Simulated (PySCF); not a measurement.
Input file:

```
{"job": {"kind": "uv", "xc": "PBE0", "basis": "def2-SVPD", "nstates": 6, "ntriplets": 2}, "charge": 0, "multiplicity": 1}
C      2.341288    -0.774248    -0.018415
C      1.255639    -0.265301    -0.071816
C     -0.060527     0.249478    -0.126398
C     -0.267957     1.563091    -0.194153
F     -1.498709     2.088951    -0.253134
C     -1.184966    -0.754054    -0.103215
F     -1.119617    -1.532200     1.026842
H      3.301262    -1.194289     0.029189
H      0.508259     2.313096    -0.222781
H     -1.111267    -1.438230    -0.957590
H     -2.157981    -0.253623    -0.094574
```

Command:

```sh
OMP_NUM_THREADS=1 python probes_run.py task.json out
```

Geometry: GFN2-xTB.

Method: PySCF, PBE0/def2-SVPD, SCF density, gas phase.

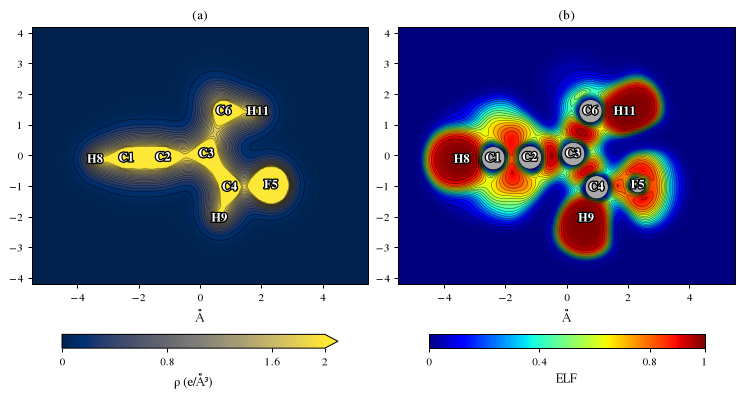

C5H4F2 (SMILES C#C/C(=C/F)CF). (a) electron density; (b) ELF on the plane of atoms C4, C3 and C6. Grey discs cover the atomic cores in the ELF map.

Q: Describe what can be read from this map.

A: Atoms in the plane: C, F and H.
C–C (1.20 Å): ρ is about 2.7 e/Å³ halfway; the ELF peaks at about 0.85 between the atoms; a multiple bond.
C–F (1.34 Å): ρ is about 2.3 e/Å³ halfway; the ELF peaks at about 0.85 between the atoms: a polar covalent bond.
C–H (1.05 Å): ρ at the midpoint is about 2.1 e/Å³; the ELF climbs to about 1 towards the hydrogen, as it does in any bond to H (an ordinary covalent bond to hydrogen).
C–C (1.33 Å): ρ is about 2.3 e/Å³ halfway; the ELF peaks at about 0.95 between the atoms: a short, multiple covalent bond.
The ELF also peaks beside F5, away from the bonds: lone-pair regions.

Time and hardware: the TDDFT PBE0/def2-SVPD run behind this (11 atoms in its input) took 37 s on one thread of Arm Neoverse N1, with a peak memory of 0.68 GiB. The host was shared with other jobs.
